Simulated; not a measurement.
# Simulated STM of Rh(221), part 2 of 3

Aim: Tersoff-Hamann images and vacuum spectra of Rh(221).

Plane-wave DFT, PBE-D3(BJ), built-in PAW (the session's first sound run).

So far, work function, upper face (eV): step 2 (relaxation) 4.87.

## 3. Images and spectra

This step: plane-wave DFT, PBE-D3(BJ), built-in PAW; Tersoff-Hamann images.

In the Tersoff-Hamann model the current follows the density of the states between the Fermi level and the bias, at the tip's place. That density is a faint tail, so the mesh is dense, empty bands are added and converged tightly, and narrow windows give the spectrum.

input.yaml

```yaml
crystal:
  lattice:
    - [2.68700577, 0.0, 0.0]
    - [0.0, 8.06101731, 0.0]
    - [0.0, 0.0, 25.8666666667]
  atoms:
    - { symbol: Rh, position: [0.5, 0.83333333, 0.3286082474] }
    - { symbol: Rh, position: [0.0, 0.11111111, 0.3530927835] }
    - { symbol: Rh, position: [0.5, 0.38888889, 0.3775773196] }
    - { symbol: Rh, position: [0.0, 0.66666667, 0.4020618557] }
    - { symbol: Rh, position: [0.5, 0.94444444, 0.4265463918] }
    - { symbol: Rh, position: [0.0, 0.2241821258, 0.4500689667] }
    - { symbol: Rh, position: [0.5, 0.5009485992, 0.4752322081] }
    - { symbol: Rh, position: [0.0, 0.7781941823, 0.4994871413] }
    - { symbol: Rh, position: [0.5, 0.0548605485, 0.5230841592] }
    - { symbol: Rh, position: [0.0, 0.3308186838, 0.5474537416] }
    - { symbol: Rh, position: [0.5, 0.6103129271, 0.5717408085] }
    - { symbol: Rh, position: [0.0, 0.891930228, 0.5980527216] }
    - { symbol: Rh, position: [0.5, 0.1682501539, 0.6207403104] }
    - { symbol: Rh, position: [0.0, 0.4429392105, 0.6442097432] }
    - { symbol: Rh, position: [0.5, 0.7165714739, 0.666242477] }
kpoints:
  mp_grid: { grid: [22, 8, 1] }
hamiltonian:
  xc: pbe
  dispersion: d3bj
scf:
  occupations: { method: fermi_dirac, width: 0.05 }
  convergence: { dr2_threshold: 1.0e-09 }
  n_extra_bands: 30
efield:
  axis: 3
  dipole_correction: true
  ramp_position: 0.97
  ramp_width: 0.06
output:
  band_densities:
    - { e_range: [-0.3, 0] }
    - { e_range: [-1.0, 0] }
    - { e_range: [-2.0, 0] }
    - { e_range: [0, 0.3] }
    - { e_range: [0, 1.0] }
    - { e_range: [0, 2.0] }
    - { e_range: [-2.0, -1.8] }
    - { e_range: [-1.8, -1.6] }
    - { e_range: [-1.6, -1.4] }
    - { e_range: [-1.4, -1.2] }
    - { e_range: [-1.2, -1.0] }
    - { e_range: [-1.0, -0.8] }
    - { e_range: [-0.8, -0.6] }
    - { e_range: [-0.6, -0.4] }
    - { e_range: [-0.4, -0.2] }
    - { e_range: [-0.2, 0.0] }
    - { e_range: [0.0, 0.2] }
    - { e_range: [0.2, 0.4] }
    - { e_range: [0.4, 0.6] }
    - { e_range: [0.6, 0.8] }
    - { e_range: [0.8, 1.0] }
    - { e_range: [1.0, 1.2] }
    - { e_range: [1.2, 1.4] }
    - { e_range: [1.4, 1.6] }
    - { e_range: [1.6, 1.8] }
    - { e_range: [1.8, 2.0] }
  band_residual_tolerance: 0.0001
  dos: { projected: true, e_range: [-5, 4] }
  write_potential: true
  write_density: true
  volumetric_format: npy
```

On the command line:

```bash
$ dft run input.yaml --threads 4 --pin off --max-ram 12288MiB --backend cpu --events-out ev --progress --plain --runs-dir out
```

Numbers of over 12 decimals in the logs are rounded to 6 here.

Output:

```text
[...]
Crystal: 15 atoms, lattice volume = 560.272 Å³
Basis set: ecut = 420 eV, 11025 PW (Γ)
Bands: 158, of which v1, the nominal top of the filled ones, is band 128 counted from 1 (127 counted from 0)
Symmetry: 2 space group operations
[...]
k-points: 60 of 176 (time reversal used)
[...]
SCF iter   1: F=—  HF=-96044.415266 eV  |F-HF|=—  |Δ(HF+E_count)|=         —  Δρ=6.31e-3  dr2=7.16e-1  ethr=1.77e-3  p=-0.004 e·Å  D=-1.26e-3 V/Å  ΔV_dip=0.03 eV  dr2_dipole=2.61e-2  V_vac-E_F(+/−)=4.71/4.68 eV  ⟨swp⟩=8.2  Hψ=42770  notcnv=0  defer=443
[...]
SCF iter  11: F=-96044.407788 eV  HF=-96044.407788 eV  |F-HF|=2.34e-9  |Δ(HF+E_count)|=   2.87e-9  Δρ=2.58e-7  dr2=4.65e-10  ethr=1.00e-12  p=-0.000 e·Å  D=-3.08e-5 V/Å  ΔV_dip=0.00 eV  dr2_dipole=7.88e-13  V_vac-E_F(+/−)=4.87/4.87 eV  ⟨swp⟩=21.1  Hψ=39448  notcnv=0
SCF 1 converged in 11 iterations: F = -96044.407788 eV  dr2 = 4.65e-10
[...]
NSCF: frozen V_eff on 22 k-points
efield: sawtooth ramp at fractional position 0.9700 (kept from the solve that this one continues, or follows in the run), width 0.0600; the density the first Hamiltonian is built on has a dipole p = -0.000 e·Å; the dipole correction subtracts the counter field D = -3.08e-5 V/Å, which shifts the + side's vacuum level by +0.00 eV against the − side's; the planar-averaged density in the ramp window peaks in size at 2.3e-6 e/Å³
[...]
SCF converged after 11 iterations
Free energy (F): -96044.407788 eV
[...]
Internal energy: -96044.206246 eV  (E = F + TS)
E sigma→0 (E₀):  -96044.307017 eV
Entropy (-TS):   -0.201541 eV (-13.436 meV/atom)
Fermi energy:    5.159863 eV
Dipole field:    D = -0.000030 V/Å  (p = -0.000093 e·Å, saw-weighted, corrected)
Work function:   Φ+ = 4.8732 eV   Φ− = 4.8724 eV
[...]
--- Band table (eV; the first three rows and the last of 60) ---
  k-point 0: bands = [... 124 lower, 4.6199, 4.6267, 4.8056, 4.9181, 4.9771, 5.0092, 5.0960, 5.1311, ... 26 higher]
  k-point 1: bands = [... 124 lower, 4.6085, 4.6954, 4.7974, 4.8969, 4.9836, 5.0426, 5.1064, 5.2409, ... 26 higher]
  k-point 2: bands = [... 124 lower, 4.7672, 4.7960, 4.8395, 5.0359, 5.1086, 5.1438, 5.2490, 5.3063, ... 26 higher]
  k-point 59: bands = [... 124 lower, 5.6666, 5.6676, 5.7132, 5.7295, 5.8798, 5.9039, 5.9288, 5.9447, ... 26 higher]
--- Band densities, each state counted as filled ---
  window                                       electrons  max residual (eV)  cut levels
  e_range: [-0.3, 0]                            6.772727             3.9e-6           0
  e_range: [-1, 0]                             23.147727             3.9e-6           0
  e_range: [-2, 0]                             46.375000             3.9e-6           0
  e_range: [0, 0.3]                             7.636364             3.2e-5           0
  e_range: [0, 1]                              23.602273             4.8e-5           0
  e_range: [0, 2]                              27.659091             4.8e-5           0
  e_range: [-2, -1.8]                           4.750000             2.0e-6           0
  e_range: [-1.8, -1.6]                         4.409091             2.1e-6           0
  e_range: [-1.6, -1.4]                         4.409091             2.0e-6           0
  e_range: [-1.4, -1.2]                         4.761364             2.1e-6           0
  e_range: [-1.2, -1]                           4.897727             2.1e-6           0
  e_range: [-1, -0.8]                           4.352273             2.2e-6           0
  e_range: [-0.8, -0.6]                         4.852273             2.2e-6           0
  e_range: [-0.6, -0.4]                         4.534091             2.2e-6           0
  e_range: [-0.4, -0.2]                         4.897727             2.3e-6           0
  e_range: [-0.2, 0]                            4.511364             3.9e-6           0
  e_range: [0, 0.2]                             5.272727             3.2e-5           0
  e_range: [0.2, 0.4]                           5.465909             3.4e-5           0
  e_range: [0.4, 0.6]                           6.272727             4.9e-5           0
  e_range: [0.6, 0.8]                           4.295455             4.8e-5           0
  e_range: [0.8, 1]                             2.295455             3.4e-5           0
  e_range: [1, 1.2]                             0.909091             3.2e-5           0
  e_range: [1.2, 1.4]                           0.625000             2.7e-5           0
  e_range: [1.4, 1.6]                           1.068182             3.2e-5           0
  e_range: [1.6, 1.8]                           0.670455             3.1e-5           0
  e_range: [1.8, 2]                             0.784091             3.1e-5           0
```

Run time: 7.3 min. Hardware: 4 threads of Arm Neoverse V1, shared host; peak memory 5.6 GiB.

Reading the cycles: dr2 is the Hartree energy of the density residual (eV), the measure of convergence; HF is the Harris–Foulkes estimate of the energy, which meets the free energy F at convergence.

This step gave:

```
energy at zero smearing   : -96044.3070 eV
work function, upper face : 4.873 eV
dipole along the normal   : -9.32e-5 e·Å
decay constant at -0.3 V  : 1.209 Å⁻¹
decay constant at -1 V    : 1.247 Å⁻¹
decay constant at -2 V    : 1.280 Å⁻¹
decay constant at +0.3 V  : 1.166 Å⁻¹
decay constant at +1 V    : 1.114 Å⁻¹
decay constant at +2 V    : 1.015 Å⁻¹
```

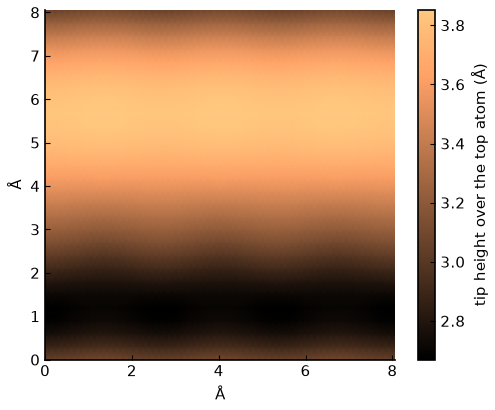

Tip height over the top atom over a1 and a2. Constant current at the density 2.077e-05 e/Å^3, sample bias +0.3 V. The cell is repeated, with its origin at the lower left corner.

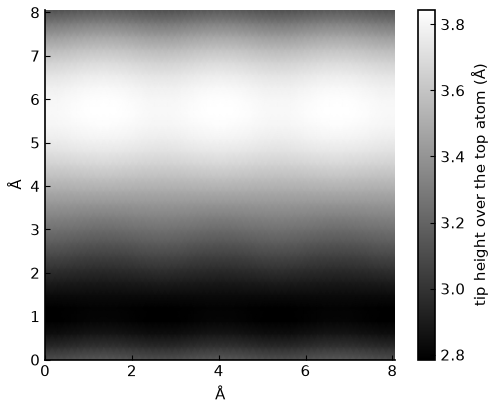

Tip height over the top atom over a1 and a2. Constant current at the density 8.926e-05 e/Å^3, sample bias +1 V. The cell is repeated, with its origin at the lower left corner.

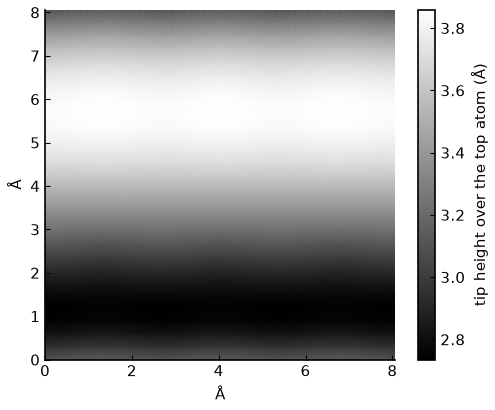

Tip height over the top atom over a1 and a2. Constant current at the density 2.557e-04 e/Å^3, sample bias +2 V. The cell is repeated, with its origin at the lower left corner.

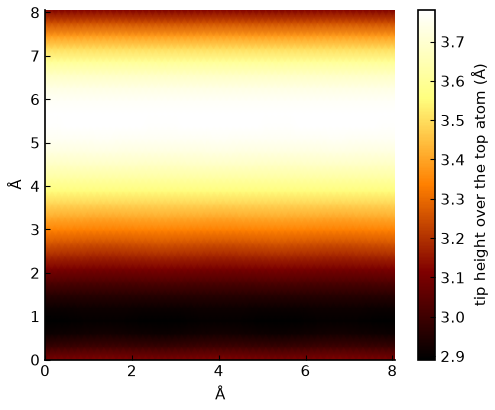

Tip height over the top atom over a1 and a2. Constant current at the density 7.193e-05 e/Å^3, sample bias -2 V. The cell is repeated, with its origin at the lower left corner.

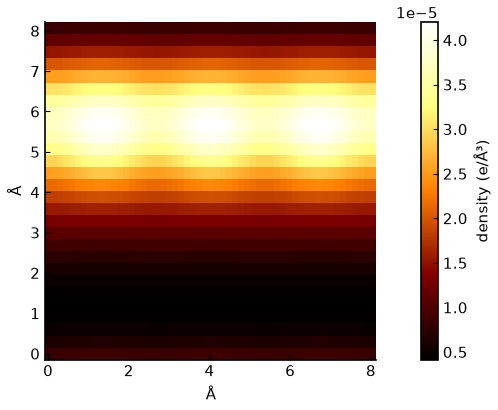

Density over a1 and a2. Constant height 3.5 Å over the top atom, sample bias -0.3 V. The cell is repeated, with its origin at the lower left corner.

Table of local density of states 4 A over the top atom by energy, zero at the Fermi level; values in e/(Å³ eV):

```tsv
energy (eV)	mean over the cell	over Rh (atom 15)
-1.90	3.5e-6	5.3e-6
-1.70	5.0e-6	1.0e-5
-1.50	5.6e-6	1.1e-5
-1.30	5.9e-6	1.0e-5
-1.10	6.3e-6	1.1e-5
-0.90	1.2e-5	2.1e-5
-0.70	1.2e-5	2.5e-5
-0.50	1.5e-5	3.2e-5
-0.30	1.9e-5	4.0e-5
-0.10	1.5e-5	3.3e-5
0.10	2.0e-5	4.4e-5
0.30	2.5e-5	5.7e-5
0.50	4.1e-5	9.0e-5
0.70	3.2e-5	6.1e-5
0.90	2.9e-5	5.8e-5
1.10	4.7e-5	9.1e-5
1.30	3.0e-5	5.7e-5
1.50	6.7e-5	1.4e-4
1.70	7.2e-5	1.4e-4
1.90	1.0e-4	2.0e-4
```

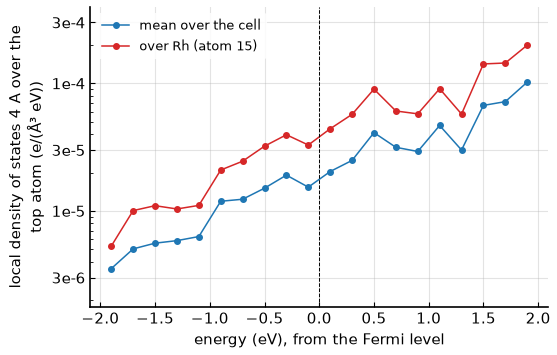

Local density of states 4 A over the top atom, plotted against energy.

States from -0.3 to 0 eV. The planar mean of the window's density by height over the top atom:

```tsv
height over the top atom (Å)	planar mean of the window's density (e/Å³)
1.50	0.00216
1.75	0.00120
2.00	6.6e-4
2.25	3.6e-4
2.50	2.0e-4
2.75	1.1e-4
3.00	6.1e-5
3.25	3.3e-5
3.50	1.8e-5
3.75	1.0e-5
4.00	5.5e-6
4.25	3.0e-6
4.50	1.6e-6
4.75	8.9e-7
5.00	4.8e-7
5.25	2.6e-7
5.50	1.4e-7
5.75	7.8e-8
6.00	4.3e-8
6.25	2.3e-8
6.50	1.3e-8
6.75	7.1e-9
7.00	3.9e-9
```

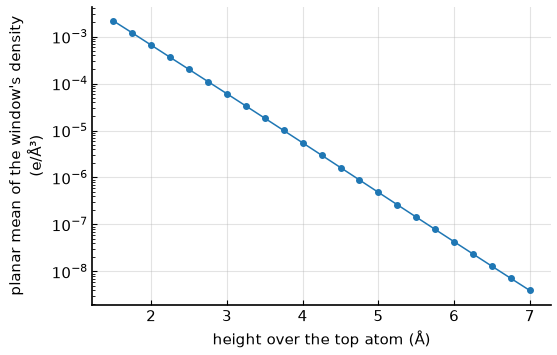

Planar mean of the window's density, plotted against height over the top atom.

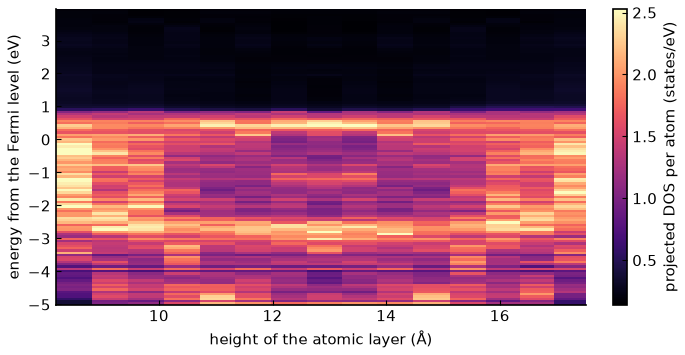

Projected DOS per atom over height of the atomic layer and energy from the Fermi level. Layers: Rh Rh Rh Rh Rh Rh Rh Rh Rh Rh Rh Rh Rh Rh Rh from below.

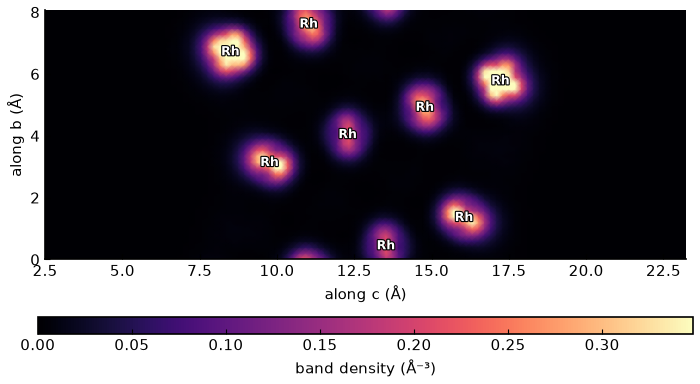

Band density in the cb plane at fractional x = 0.500, with atoms of Rh within 0.2 Å of it. The far vacuum is left out of the map.

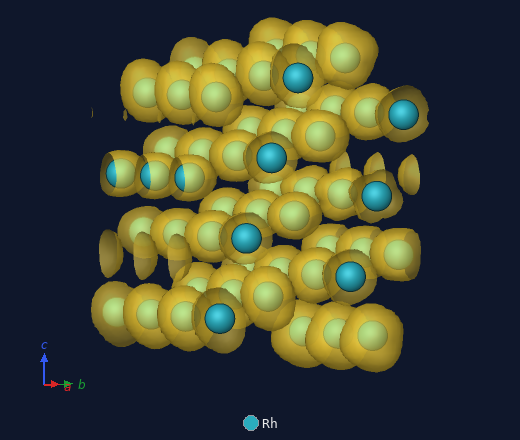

Surface of band density = 0.043 Å⁻³, which holds about 70 % of the integral of its size. 3×1×1 cells are drawn.

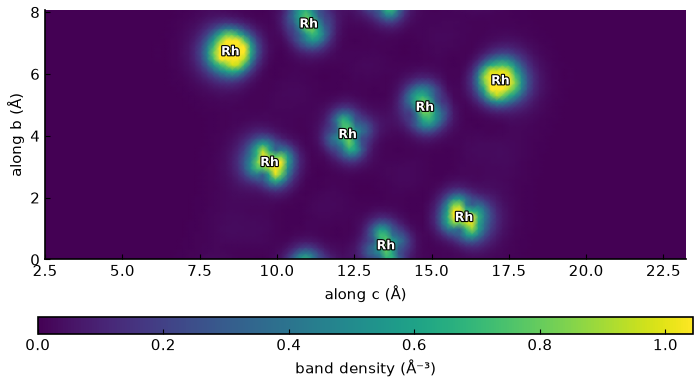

Band density in the cb plane at fractional x = 0.500, with atoms of Rh within 0.2 Å of it. The far vacuum is left out of the map.

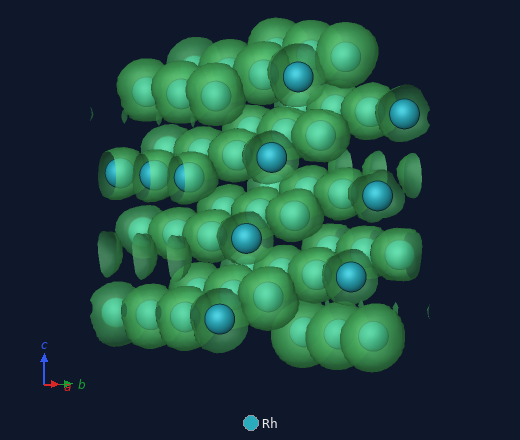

Surface of band density = 0.13 Å⁻³, which holds about 70 % of the integral of its size. 3×1×1 cells are drawn.

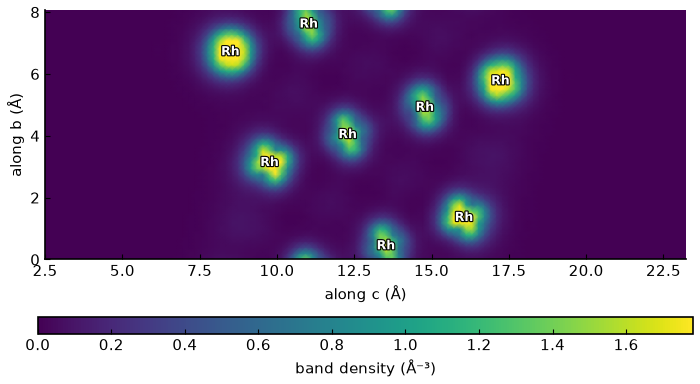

Band density in the cb plane at fractional x = 0.500, with atoms of Rh within 0.2 Å of it. The far vacuum is left out of the map.

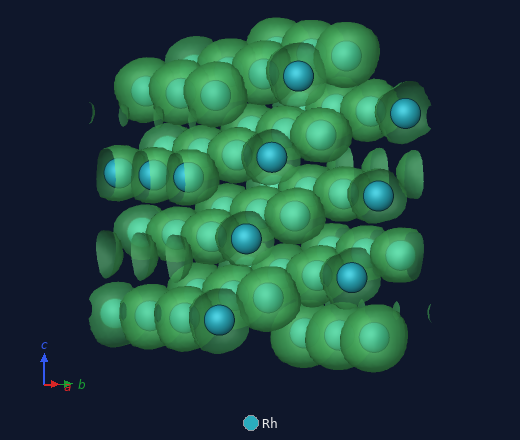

Surface of band density = 0.22 Å⁻³, which holds about 70 % of the integral of its size. 3×1×1 cells are drawn.

By hand: a state at energy E under a flat barrier decays with κ = 0.512 √(barrier in eV) Å⁻¹. For the window at +0.3 V the mean barrier is 4.87 − (+0.15) = 4.72 eV, so κ = 1.11 Å⁻¹ for states at the zone centre; the fit gives 1.17 Å⁻¹. It is larger, as for states with momentum along the surface, which decay faster.

Over the biases and setpoints the corrugation runs from 0.89 to 1.2 Å.

## 4. Another functional: hamiltonian.xc = "r2scan"

This step: plane-wave DFT, r2SCAN, built-in PAW; Tersoff-Hamann images, but for the change named below.

The geometry is kept and the functional is r2SCAN; other changes against the main runs: but for the change named below files, cutoff 420 → 500 and no dispersion term, which doesn't act on the electrons.

input.yaml, the sections that differ from step 3:

```yaml
hamiltonian:
  xc: r2scan
output:
  band_densities: [{ e_range: [-1.0, 0] }, { e_range: [0, 1.0] }]
  write_potential: true
  write_density: true
  volumetric_format: npy
# crystal, kpoints, scf, efield: as in step 3
```

Output:

```text
[...]
Crystal: 15 atoms, lattice volume = 560.272 Å³
Basis set: ecut = 500 eV, 14215 PW (Γ), exchange–correlation on 80×240×768 points (64 copies of the dense FFT grid, shifted against one another)
Bands: 158, of which v1, the nominal top of the filled ones, is band 128 counted from 1 (127 counted from 0)
Symmetry: 2 space group operations
[...]
k-points: 60 of 176 (time reversal used)
[...]
SCF iter   1: F=—  HF=-96222.055446 eV  |F-HF|=—  |Δ(HF+E_count)|=         —  Δρ=8.91e-3  dr2=7.41e-1  dr2_τ=1.44e-1  ethr=1.77e-3  p=-0.004 e·Å  D=-1.26e-3 V/Å  ΔV_dip=0.03 eV  dr2_dipole=3.00e-2  V_vac-E_F(+/−)=4.92/4.89 eV  ⟨swp⟩=7.8  Hψ=40843  notcnv=0  defer=483
[...]
SCF iter  17: F=-96222.219355 eV  HF=-96222.219355 eV  |F-HF|=8.44e-10  |Δ(HF+E_count)|=  1.46e-10  Δρ=1.67e-7  dr2=8.48e-10  dr2_τ=1.27e-11  ethr=1.00e-12  p=-0.001 e·Å  D=-1.91e-4 V/Å  ΔV_dip=0.00 eV  dr2_dipole=1.66e-11  V_vac-E_F(+/−)=4.86/4.86 eV  ⟨swp⟩=5.4  Hψ=23449  notcnv=0
SCF 1 converged in 17 iterations: F = -96222.219355 eV  dr2 = 8.48e-10
[...]
SCF converged after 17 iterations
an eigenvalue changed by more than its tolerance at an iteration that met the thresholds in force, so the SCF went on 2 times, its first undamped step at iteration 13: the last check found none over its tolerance
Free energy (F): -96222.219355 eV
[...]
Internal energy: -96222.024346 eV  (E = F + TS)
E sigma→0 (E₀):  -96222.121851 eV
Entropy (-TS):   -0.195009 eV (-13.001 meV/atom)
Fermi energy:    5.095082 eV
Dipole field:    D = -0.000194 V/Å  (p = -0.000601 e·Å, saw-weighted, corrected)
Work function:   Φ+ = 4.8622 eV   Φ− = 4.8572 eV
[...]
--- Band table (eV; the first three rows and the last of 60) ---
  k-point 0: bands = [... 124 lower, 4.5063, 4.5415, 4.6938, 4.8200, 4.8883, 4.9563, 5.0016, 5.0404, ... 26 higher]
  k-point 1: bands = [... 124 lower, 4.5489, 4.5920, 4.6874, 4.8461, 4.8929, 4.9920, 5.0075, 5.1611, ... 26 higher]
  k-point 2: bands = [... 124 lower, 4.6582, 4.7417, 4.7430, 5.0100, 5.0508, 5.0523, 5.1632, 5.2323, ... 26 higher]
  k-point 59: bands = [... 124 lower, 5.6178, 5.6282, 5.6754, 5.6934, 5.8588, 5.8908, 5.9017, 5.9146, ... 26 higher]
--- Band densities, each state counted as filled ---
  window                                       electrons  max residual (eV)  cut levels
  e_range: [-1, 0]                             22.443182             2.5e-6           0
  e_range: [0, 1]                              23.340909             4.9e-4           0
```

The job ended after 13 min (4 threads; peak memory 7.8 GiB).

Numbers from this step:

```yaml
energy_at_zero_smearing: -96222.1219 eV
work_function_upper_face: 4.862 eV
dipole_along_the_normal: -6.01e-4 e·Å
decay_constant_at_minus_1_v: 1.271 Å⁻¹
decay_constant_at_plus_1_v: 1.134 Å⁻¹
```

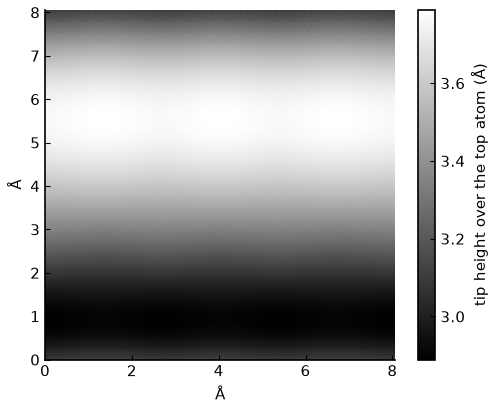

Tip height over the top atom over a1 and a2. Constant current at the density 4.431e-05 e/Å^3, sample bias -1 V. The cell is repeated, with its origin at the lower left corner.

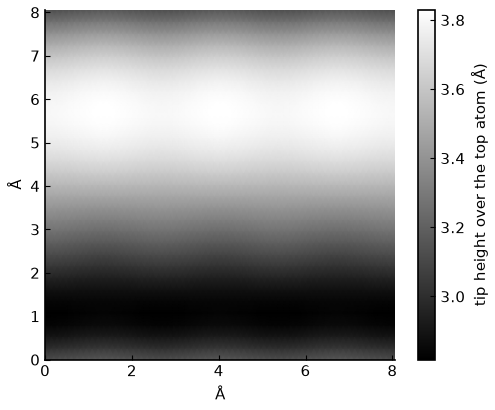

Tip height over the top atom over a1 and a2. Constant current at the density 8.011e-05 e/Å^3, sample bias +1 V. The cell is repeated, with its origin at the lower left corner.

The work function comes to 4.86 eV, -0.01 eV from the first level.

(Part 2 of 3 ends here.)

[Logs are printed without paths, hosts, clocks, repeated set-up lines and the standing remarks that a program may print on its own settings, such as how far it seeks lower states.]

[Hosts, paths, dates, database ids (printed as entryN), source tags and the programs' standing remarks are cut or masked in the printed files.]
